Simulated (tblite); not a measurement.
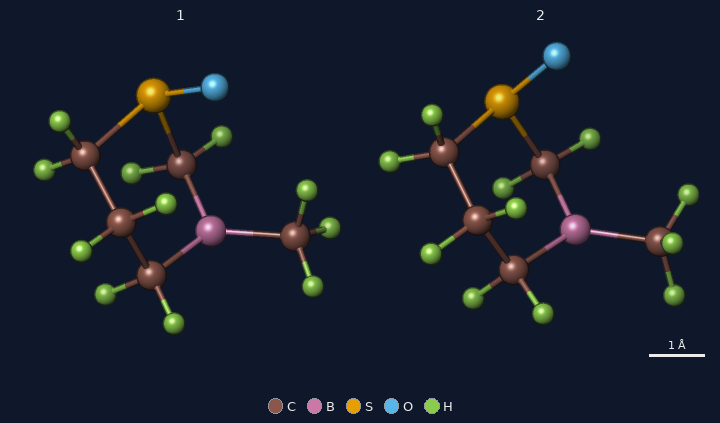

Two geometries of C5H11BOS, drawn at one scale. One is the start of a relaxation, the other its converged end. Style: ball-and-stick. Shown at a tilt.

These are results of GFN2-xTB geometry optimisation, gas phase in tblite 0.8.0, not measurements. 

Question: Which geometry has the lower energy?

Answer: Structure 1 is the relaxed one. The largest move after the best rigid fit is that of an H atom, 1.05 Å. Largest moves by element: H 1.05 Å, O 0.74 Å, S 0.31 Å, C 0.14 Å, B 0.10 Å. Among the contacts that change: C–S 1.779 → 1.856 Å, C–S 1.800 → 1.871 Å, B–C 1.611 → 1.564 Å, O–S 1.510 → 1.464 Å. Bond angles that change, for instance: C–S–C 108.6° → 95.6°, B–C–H 106.0° → 115.4°, B–C–H 108.3° → 117.7°. Groups turn about B–C by about 55°, C–S by about 30°, C–C by about 25°. Over 174 geometry steps the energy falls by 22.6 kcal/mol. The run took 2.1 s on 1 thread of Arm Neoverse N1, with other jobs on the host.
